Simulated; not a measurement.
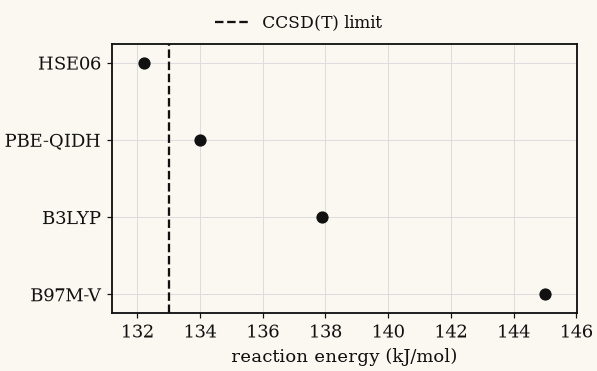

Electronic reaction energy of C₄H₁₀BF (CCB(F)CC) + H₂ ([H][H]) → C₄H₁₁B (CCBCC) + HF (F) (SMILES in brackets) at several levels (functionals in def2-TZVPP unless a basis is named), isolated molecules at PBE0-D4 triple-zeta geometries, minima by their frequencies, no zero-point or thermal terms. The line is frozen-core CCSD(T) at the basis limit (MP2 extrapolated from triple and quadruple zeta, plus CCSD(T) less MP2 in a smaller set). PBE-QIDH holds a correlation term that converges slowly with the basis, so part of the distance to the limit is basis error. No dispersion term is added to HSE06, PBE-QIDH and B3LYP.

Question: Which level comes closest to the line (CCSD(T) limit), and which misses most?

Answer: Closest HSE06 (132.2 kJ/mol), against 133.0 kJ/mol; farthest B97M-V (145.0 kJ/mol).

Question: Give the values.

Answer:
```tsv
level	kJ/mol	less CCSD(T) limit
HSE06	132.2	−0.8
PBE-QIDH	134.0	1.0
B3LYP	137.9	4.9
B97M-V	145.0	12.0
CCSD(T) limit	133.0	0.0
```

Note: one conformer of each flexible molecule.
